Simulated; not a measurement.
# States layer by layer in SiC (0001), 3 units

The density of states of SiC (0001), 3 units, projected onto the atoms of each layer (PBE, 12 × 12 k-points in the plane). Symbols along the top name the layers, the dashed line is the valence edge. The brightest or darkest 1 % of values share one colour.

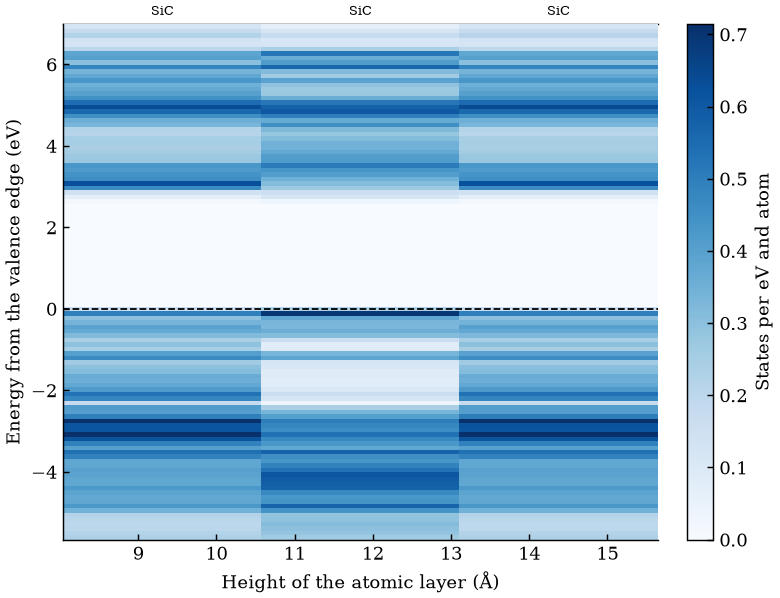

On this mesh of k-points the gap is 2.64 eV, and no layer has states in it. Only some of the empty bands were computed, so the map stops below the last of them and may lack states near its top.

Cost of the run (SCF and DOS, PBE, SiC, 6 atoms, k-mesh 12×12×1, cutoff 420 eV): 1.5 s of wall time on 4 threads of Intel Xeon 6975P-C (Granite Rapids), shared host.
